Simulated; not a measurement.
**ZrIr3: single-point calculation**

The run: single-point calculation of ZrIr3 (Pm-3m, 4 atoms in the cell). Method and program: DFT, PBEsol, plane waves, PAW, Ueff = 3 eV on Zr d, no spin polarisation.

The structure was built on a prototype by a generator; it need not be a known phase. Figures and captions count atoms from 1; the log counts them from 0 in places.

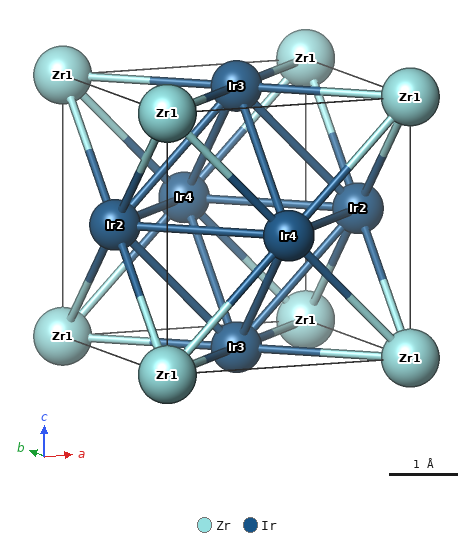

**Figure 1.** The structure as given in the input (ball-and-stick view of the cell of the calculation, seen slightly off an axis; atoms are numbered from 1 in the order of the input). An atom can appear more than once, as a periodic image. Near neighbours in the periodic cell (some may lie outside the picture): Zr has 12 Ir at 2.79 Å; Ir has 8 Ir at 2.79 Å and 4 Zr at 2.79 Å.

Results in brief

| quantity | value |
| --- | --- |
| outcome | converged |
| space group (tolerance 0.01 Å) | Pm-3m (221) |
| electrons treated | 63 |
| free energy | −39528.6962 eV |
| Fermi energy | 22.491 eV |
| pressure | −1.57 GPa |
| largest force (length of the vector) | under 0.001 eV/Å |
| hardware | 4 threads of Arm Neoverse V2, 112 GiB of memory available, shared host |
| wall time | 2.7 s (CPU time 9.9 s) |
| peak memory | 0.44 GiB |

Remarks

Settings chosen away from the usual ones: scf.eigensolver.kind = "davidson", hamiltonian.hubbard = {"sites": [{"species": "Zr", "l": "d", "u_eff": 3.0}], "double_counting": "amf"}. Spin–orbit coupling is left out, which matters for Ir.

The input
```yaml
crystal:
  lattice:
    - [3.939996049, 0.0, 0.0]
    - [0.0, 3.939996049, 0.0]
    - [0.0, 0.0, 3.939996049]
  atoms:
    - { symbol: Zr, position: [0.0, 0.0, 0.0] }
    - { symbol: Ir, position: [0.0, 0.5, 0.5] }
    - { symbol: Ir, position: [0.5, 0.5, 0.0] }
    - { symbol: Ir, position: [0.5, 0.0, 0.5] }
basis:
  ecutwfc: 420
  ecutrho_ratio: 4
kpoints:
  mp_grid: { grid: [8, 8, 8] }
hamiltonian:
  xc: pbesol
  hubbard: { sites: [{ species: Zr, l: d, u_eff: 3.0 }], double_counting: amf }
scf:
  occupations: { method: gaussian, width: 0.05 }
  eigensolver: { kind: davidson }
output:
  forces: true
  stress: true
  write_density: true
  write_potential: true
  elf: true
  volumetric_format: npy
```

Command:
```bash
dft run input.yaml --threads 4 --pin off --max-ram 9216MiB --backend cpu --events-out ev --progress --plain --runs-dir out
```

What the program printed
```
Zr: projections on atomic orbitals take those of the free atom [Ar 3d10] 4s2 4p6 4d2 5s2, of charge +0.00 (hamiltonian.pseudopotentials.projection_atoms); the dataset's partial waves leave at most 4.4e-6 of an orbital's norm unspanned inside its sphere
Ir: projections on atomic orbitals take those of the free atom [Kr 4d10 4f14] 5s2 5p6 5d7 6s2, of charge +0.00 (hamiltonian.pseudopotentials.projection_atoms); the dataset's partial waves leave at most 8.4e-5 of an orbital's norm unspanned inside its sphere
Engine: dft, aarch64-unknown-linux-gnu
Pseudopotentials: kind: paw
Pseudopotential: Zr, paw, valence charge 12, recommended cutoff 420 eV (normal), Zr.paw
Pseudopotential: Ir, paw, valence charge 17, recommended cutoff 420 eV (normal), Ir.paw
Functional definition: PBEsol
  exchange = pbesol_x
  correlation = pbesol_c
davidson cushion auto → off  (block headroom 6 ≥ Hubbard manifold empty extent 4; pin scf.eigensolver.cushion to override)
Crystal: 4 atoms, lattice volume = 61.163 Å³
Basis set: ecut = 420 eV, 1213 PW (Γ), exchange–correlation on 54×54×54 points (8 copies of the dense FFT grid, shifted against one another)
Bands: 38, of which v1, the nominal top of the filled ones, is band 32 counted from 1 (31 counted from 0)
Symmetry: 48 space group operations
Space group: Pm-3m (ITA 221), of the structure as read, at distance tolerance 3.9e-5 Å
k-points: 35 of 512
Non-local potential: Zr, projectors of the file, l = 0: 3, l = 1: 2, l = 2: 2, l = 3: 2
Non-local potential: Ir, projectors of the file, l = 0: 3, l = 1: 2, l = 2: 2, l = 3: 1
PAW form: soft (Blöchl's): semilocal exchange-correlation on the pseudo side does not see the compensation charge
PAW frozen core: Zr, regenerated for the run's functional, and the local potential with it (the file was generated under x = pbe(κ = 0.804, μ = 0.2195149727645171), c = pbe(β = 0.06672455060314922))
PAW frozen core: Ir, regenerated for the run's functional, and the local potential with it (the file was generated under x = pbe(κ = 0.804, μ = 0.2195149727645171), c = pbe(β = 0.06672455060314922))
PAW one-centre angular grid: Zr, 590 points (default); XC on 64 Gauss nodes
PAW one-centre angular grid: Ir, 590 points (default); XC on 64 Gauss nodes
Initial density: superposition of atomic densities (chi_scale 0.1, normalization cell, long waves kept (reshape's long-wave potential 0.00 eV rms))
Initial wavefunctions: pseudopotential atomic-orbital guess
Functional: x = pbesol(κ = 0.804, μ = 0.12345679012345678), c = pbesol(β = 0.046)
iter 1 solved again at ethr=2.54e-2 eV; its pass at ethr=1.00e-1 eV (dr2=1.60e1 eV) is discarded
SCF iter   1: F=—  HF=-39531.480423 eV  |F-HF|=—  |Δ(HF+E_count)|=         —  Δρ=1.17e-1  dr2=1.61e1  ethr=2.54e-2  ⟨swp⟩=2.1  Hψ=6113  notcnv=0
preconditioner: auto → Kerker (q_TF=auto, 2.742 Å⁻¹)  [metal: Δε(μ)=0.032 eV  Ē_g=9.709 eV  σ=0.050 eV  W_gap=0.34  n_scr=18 (ndim 8)  ℏωp=28.9 eV  f_vac=0.000  D(μ)=5.19/eV (n_scr^D=80)]
iter 2 solved again at ethr=8.60e-4 eV; its pass at ethr=2.54e-2 eV (dr2=5.42e-1 eV) is discarded
SCF iter   2: F=—  HF=-39528.791345 eV  |F-HF|=—  |Δ(HF+E_count)|=    2.69e0  Δρ=3.04e-2  dr2=5.50e-1  ethr=8.60e-4  ⟨swp⟩=2.8  Hψ=5580  notcnv=0
SCF iter   3: F=—  HF=-39528.720426 eV  |F-HF|=—  |Δ(HF+E_count)|=   7.09e-2  Δρ=1.52e-2  dr2=1.02e-1  ethr=8.60e-4  ⟨swp⟩=2.8  Hψ=2712  notcnv=0
SCF iter   4: F=—  HF=-39528.697999 eV  |F-HF|=—  |Δ(HF+E_count)|=   2.24e-2  Δρ=2.65e-3  dr2=6.58e-3  ethr=1.61e-4  ⟨swp⟩=3.2  Hψ=2915  notcnv=0  defer=1
SCF iter   5: F=—  HF=-39528.696322 eV  |F-HF|=—  |Δ(HF+E_count)|=   1.68e-3  Δρ=8.56e-4  dr2=6.03e-4  ethr=1.05e-5  ⟨swp⟩=3.1  Hψ=2921  notcnv=0  defer=1
SCF iter   6: F=—  HF=-39528.696201 eV  |F-HF|=—  |Δ(HF+E_count)|=   1.21e-4  Δρ=2.35e-4  dr2=2.68e-5  ethr=9.58e-7  ⟨swp⟩=3.2  Hψ=2725  notcnv=0
SCF iter   7: F=—  HF=-39528.696195 eV  |F-HF|=—  |Δ(HF+E_count)|=   6.19e-6  Δρ=4.96e-5  dr2=1.09e-6  ethr=4.25e-8  ⟨swp⟩=3.1  Hψ=3008  notcnv=0
SCF iter   8: F=-39528.696194 eV  HF=-39528.696194 eV  |F-HF|=8.37e-10  |Δ(HF+E_count)|=   1.62e-7  Δρ=5.43e-6  dr2=8.62e-9  ethr=1.73e-9  ⟨swp⟩=3.1  Hψ=2858  notcnv=0
SCF 1 converged in 8 iterations: F = -39528.696194 eV  dr2 = 8.62e-9
  Residual-converged pass: ⟨swp⟩=6.3  Hψ=6032  notcnv=0  max |occ|·‖R‖ = 9.8e-9 eV (tolerance 1.0e-8 eV)  dr2=8.38e-9  dr2_onsite=3.82e-10  max |Δocc| = 1.1e-8
  greatest PAW one-centre occupation: 1.000 electrons in one spin orbital (limit 2), on the Ir atom at site 1 (counted from 0), in its partial waves of l = 0
SCF converged after 8 iterations
Free energy (F): -39528.696194 eV
Harris-Foulkes:  -39528.696194 eV  (|F-HF|=8.37e-10)
Internal energy: -39528.691643 eV  (E = F + TS)
E sigma→0 (E₀):  -39528.693918 eV
Entropy (-TS):   -0.004552 eV (-1.138 meV/atom)
Fermi energy:    22.490859 eV
--- Per-component energies (eV) ---
  E_band       = -364.866889
  E_kinetic    = 2207.248215
  E_local      = -4049.725456  (includes V_loc(G=0)·N_el)
  E_nonlocal   = 308.574601
  E_hartree    = 1523.676569
  E_xc         = -962.649718
  E_vxc        = -1092.984773  (∫ρ·V_xc dr)
  E_hubbard    = -0.007887  (on-site DFT+U / exact-exchange correction)
  E_vhub       = -0.015774  (the Hubbard potential's part of the band-sum identity)
  E_paw        = -30166.215018  (= ΣΔE_a)
  E_vpaw       = -785.316416  (= ΣTr[D̂ρ^β])
  E_aug_tail   = 0.000203  (compensation charges beyond the density's cutoff)
  E_ewald      = -8390.554726
  E_core_change = 0.961575  (= ΣΔE_core)
  E_smearing   = -0.004552  (= −TS)
  E_closure    = 0.000000  (closes the sum)
  Σ components = -39528.696194   (vs F -39528.696194, Δ=0.00e0)
DFT+U double counting: amf (around mean field; hamiltonian.hubbard.double_counting)
--- Forces (eV/Å), atoms counted from 1 ---
  atom   1  Zr     0.00000000     0.00000000    -0.00000000
  atom   2  Ir     0.00000000    -0.00000000    -0.00000000
  atom   3  Ir     0.00000000    -0.00000000     0.00000000
  atom   4  Ir     0.00000000    -0.00000000     0.00000000
  max |Σ_I F_I| component: 1.09e-28 eV/Å
--- Stress (GPa, compression-positive) ---
       -1.567729       0.000000       0.000000
        0.000000      -1.567729       0.000000
        0.000000       0.000000      -1.567729
  P = ⅓ Tr σ = -1.5677 GPa (-15.677 kbar)
--- Band table (eV; the first three rows and the last of 35) ---
  k-point 0: bands = ["-69.4507", "-69.4039", "-69.4039", "-26.5032", "-26.5032", "-26.5032", "-26.2311", "-26.2311", "-26.2311", "-26.0945", "-26.0945", "-26.0945", "-25.5036", "-3.6405", "-3.6405", "-3.6405", "13.3647", "16.1734", "16.1734", "16.3697", "16.7535", "16.7535", "16.7535", "20.1870", "20.1870", "20.1870", "22.4786", "22.4786", "23.7901", "24.3625", "24.3625", "24.3625", "25.4990", "25.4990", "25.4990", "26.9205", "26.9205", "28.4712"]
  k-point 1: bands = ["-69.4491", "-69.4054", "-69.4040", "-26.4945", "-26.4945", "-26.4934", "-26.2337", "-26.2337", "-26.2318", "-26.1192", "-26.1008", "-26.1008", "-25.4887", "-3.6625", "-3.6445", "-3.6445", "13.5913", "16.3036", "16.3579", "16.5149", "16.8429", "16.9099", "16.9099", "20.0267", "20.2945", "20.2945", "22.2780", "22.5037", "23.3262", "23.3262", "23.5580", "24.3633", "24.4198", "25.8999", "25.8999", "26.7574", "27.0024", "28.4394"]
  k-point 2: bands = ["-69.4448", "-69.4097", "-69.4042", "-26.4711", "-26.4711", "-26.4645", "-26.2425", "-26.2425", "-26.2334", "-26.1814", "-26.1161", "-26.1161", "-25.4557", "-3.7152", "-3.6541", "-3.6541", "14.2353", "16.6041", "16.8774", "16.9237", "17.0990", "17.3711", "17.3711", "19.6047", "20.5654", "20.5654", "21.7309", "21.8976", "21.8976", "22.4822", "22.6029", "22.9586", "24.3651", "25.3904", "25.3904", "26.3675", "26.5505", "28.3732"]
  k-point 34: bands = ["-69.4209", "-69.4209", "-69.4209", "-26.6497", "-26.4473", "-26.4473", "-26.4473", "-26.1313", "-26.1313", "-26.0896", "-26.0896", "-26.0896", "-25.4935", "-3.6951", "-3.6951", "-3.6951", "15.8404", "15.8404", "15.8404", "16.9647", "19.3788", "19.3788", "19.3788", "20.1292", "20.1292", "20.1292", "20.7895", "20.7895", "22.2837", "23.5853", "23.5853", "23.5853", "23.8335", "23.8335", "23.8335", "26.1654", "26.1654", "26.1654"]
Occupation matrices written to [file]
```

File v_z.tsv
```
# z_ang	v_es[eV]	v_tot[eV]
# format = dft-planar-average/11
# xc	pbesol
# density_cutoff_ev	1680
# datasets	Zr=:simpson_from_first_knot:soft:shift=-755746	Ir=:simpson_from_first_knot:soft:shift=-882491
# lattice	3.939996049	0.000000000	0.000000000
# lattice	0.000000000	3.939996049	0.000000000
# lattice	0.000000000	0.000000000	3.939996049
# sites	4
# site	40	0.000000000	0.000000000	0.000000000
# site	77	0.000000000	1.969998024	1.969998024
# site	77	1.969998024	1.969998024	0.000000000
# site	77	1.969998024	0.000000000	1.969998024
0.000000	2.722713e0	-1.257426e1
0.145926	3.445859e0	-1.170270e1
0.291852	5.516702e0	-9.185909e0
0.437777	8.642038e0	-5.367930e0
0.583703	1.231996e1	-8.926297e-1
0.729629	1.579255e1	3.289568e0
0.875555	1.818415e1	6.126778e0
1.021480	1.876816e1	6.744034e0
1.167406	1.732450e1	4.866507e0
1.313332	1.438694e1	1.153560e0
1.459258	1.085523e1	-3.311425e0
1.605184	7.535208e0	-7.520114e0
1.751109	4.986920e0	-1.072240e1
1.897035	3.597962e0	-1.243919e1
2.042961	3.597962e0	-1.243919e1
2.188887	4.986920e0	-1.072240e1
2.334812	7.535208e0	-7.520114e0
2.480738	1.085523e1	-3.311425e0
2.626664	1.438694e1	1.153560e0
2.772590	1.732450e1	4.866507e0
2.918516	1.876816e1	6.744034e0
3.064441	1.818415e1	6.126778e0
3.210367	1.579255e1	3.289568e0
3.356293	1.231996e1	-8.926297e-1
3.502219	8.642038e0	-5.367930e0
3.648144	5.516702e0	-9.185909e0
3.794070	3.445859e0	-1.170270e1
```

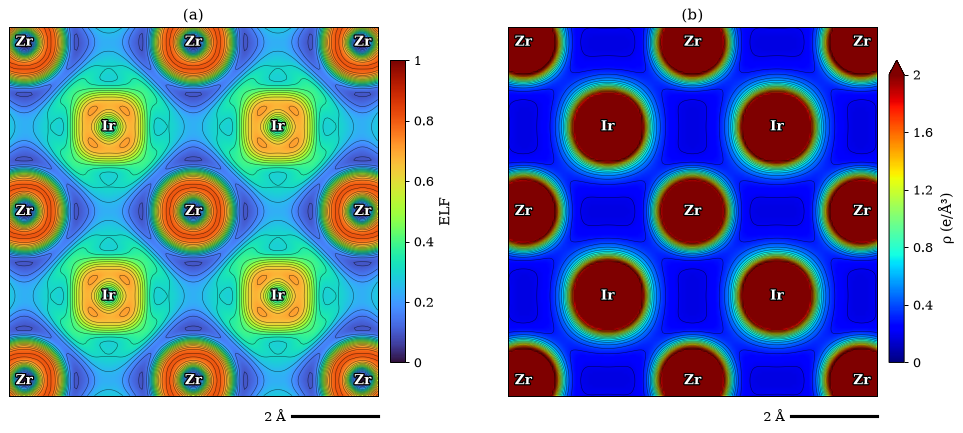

**Figure 2.** (a) ELF; (b) valence electron density on the (100) plane of the conventional cell. Zr–Ir (2.79 Å): the density is about 0.35 e/Å³ at the midpoint; the ELF is about 0.30 at the midpoint (no localised pair between them). Away from the nuclei the density in this plane falls to 0.17 e/Å³ at its lowest. The strong features right at Zr and Ir lie inside the PAW spheres (semicore, d or f shells) and say nothing about bonding. In a PAW calculation such maps are meaningful between the atoms, not at the nuclei.
